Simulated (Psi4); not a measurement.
**CCD/6-31G (Cholesky decomposition, Cholesky for correlation) run of C2H3O+ (SMILES CC#[O+])**

Wanted: a single-point energy of C2H3O+. 

Program for the calculation: Psi4 1.11.

## (1) The structure to begin with

The species is C2H3O+ (6 atoms), typed as a singlet with charge +1. As SMILES, `CC#[O+]`. The shape is that of a PBE0-D4/def2-TZVP optimisation.

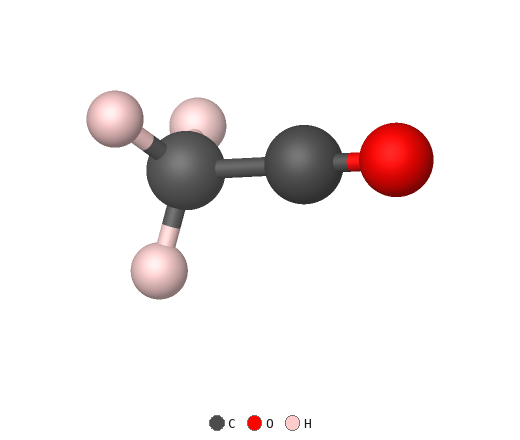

Viewed from a chosen angle; carbon dark grey, oxygen red, hydrogen pink.

## (2) The energy at CCD/6-31G (Cholesky decomposition, Cholesky for correlation)

Contents of job.in:

```
memory 1600 MB

molecule {
  1 1
  C     -0.321600     0.308400    -0.192600
  C      0.617700    -0.592600     0.370000
  O      1.353900    -1.298000     0.810700
  H     -0.073700     0.447100    -1.253200
  H     -1.324100    -0.126000    -0.083500
  H     -0.252100     1.261200     0.348500
}

set {
  basis               6-31G
  reference           rhf
  freeze_core         true
  cc_type             cd
  scf_type            cd
  print               2
  s_orthogonalization partialcholesky
}

result = energy('ccd')
print_variables()
```

Run with:

```
$ psi4 job.in job.out -n 1
```

job.out:

```text
Psi4 1.11 release

   => Loading Basis Set <=

    Name: 6-31G
    Role: ORBITAL
    Keyword: BASIS

         ---------------------------------------------------------
                                   SCF
                              RHF Reference
                        1 Threads,   1525 MiB Core
         ---------------------------------------------------------

  ==> Geometry <==

    Molecular point group: c1
    Full point group: C1

    Geometry (in Angstrom), charge = 1, multiplicity = 1:

[... 89 lines left out ...]
   @RHF iter SAD:  -151.66665093601401   -1.51667e+02   0.00000e+00
[... 5 lines left out ...]
   @RHF iter   6:  -151.97000806085211   -1.76014e-05   2.71237e-05 DIIS
[... 5 lines left out ...]
  Energy and wave function converged.
[... 37 lines left out ...]
    Total Energy =                       -151.9700086618199748
[... 78 lines left out ...]
  LS_THC_WEIGHTS_TOLERANCE      => (empty)
[... 74 lines left out ...]
	For this residual convergence, default PCG convergence is:     1.00e-07
[... 67 lines left out ...]
  "CCD TOTAL ENERGY"              =>    -152.281729847177
[... 25 lines left out ...]
  "SOS-MP2 TOTAL ENERGY"          =>       0.047030404936
[... 2 lines left out ...]
  Array Variable Map:
  ----------------------------------------------------------------------------
  "CURRENT DIPOLE"                =>      -0.940477220389 ... -0.563155224624 1 by 3
  "SCF DIPOLE"                    =>      -0.940477220389 ... -0.563155224624 1 by 3
  "SCF TOTAL ENERGIES"            =>    -151.666650936014 ... -151.970008661820 1 by 12

    Psi4 run time: 0:00:00.57
```

It took 1.3 s on 1 thread of Intel Xeon 6975P-C (Granite Rapids), shared host; peak memory 0.2 GiB.

## (3) Results

At CCD/6-31G (Cholesky decomposition, Cholesky for correlation), 3 core orbitals frozen:

| quantity | value |
| --- | --- |
| total energy | -152.28173 Eh |
| HOMO energy (Hartree–Fock orbitals) | -22.98 eV |
| LUMO energy (Hartree–Fock orbitals) | -4.05 eV |
| HOMO–LUMO gap (Hartree–Fock orbitals) | 18.94 eV |
| correlation energy (3 core orbitals frozen) | -311.7 mEh |
